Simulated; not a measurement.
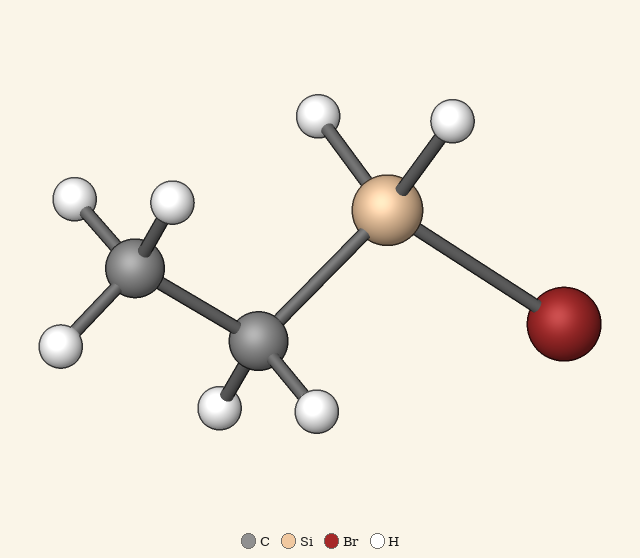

Sticks follow a distance rule. Harmonic vibrations computed with RKS PBE0-D4/def2-TZVP at a stationary point of the same level.

**Minimum or transition state?**

A minimum: no imaginary frequency, and the lowest mode lies at 69 cm⁻¹.

**List the wavenumbers.**

27 modes: 69, 118, 198, 245, 442, 489, 642, 694, 770, 830, 952, 984, 993, 1040, 1254, 1260, 1407, 1443, 1493, 1498, 2228, 2236, 3046, 3055, 3096, 3118, 3121 cm⁻¹.

Timing: the PBE0-D4/def2-TZVP vibrational analysis behind this (11 atoms in its input) needed 1.9 min of wall time on 4 threads of Intel Xeon Platinum 8581C. The host was shared, and the program was a development build.
